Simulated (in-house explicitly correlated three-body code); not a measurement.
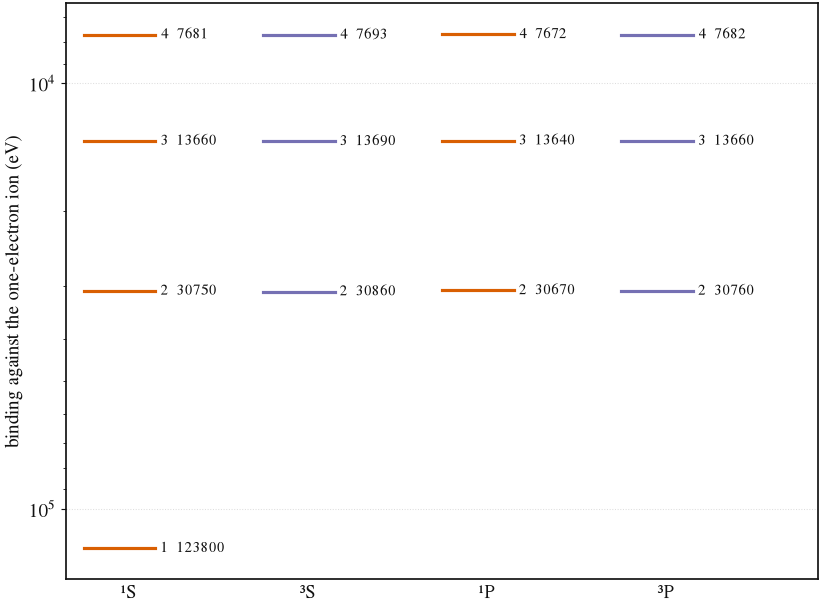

Two electrons around a point charge of unknown size. Computed variationally in 260 exponentially correlated functions with an in-house code, non-relativistic, converged to about 10⁻⁸ of the energy. The plot shows the bound S and P states that converged, by term and principal number n, on a logarithmic scale of binding.

What is the nuclear charge?

Z = 96 (curium). The outer electron of the excited states sees a charge of Z − 1, so they are bound by about 13.6 (Z − 1)²/n² eV. The ground state is bound by 123.8 keV. The n = 2 states drawn run, from the deepest, 2 ³S (30.86 keV), 2 ³P (30.76 keV), 2 ¹S (30.75 keV), 2 ¹P (30.67 keV). Exchange puts 2 ³S below 2 ¹S by 112.8 eV and 2 ³P below 2 ¹P by 86.9 eV. Quantum defects n − (Z − 1)/√(2 E(binding)): 2 ³S 0.005, 2 ³P 0.002, 2 ¹S 0.002, 2 ¹P −0.001.

Time and hardware: the run behind this took 74 s of wall time on one thread of Arm Neoverse N1. The host was shared with other jobs.
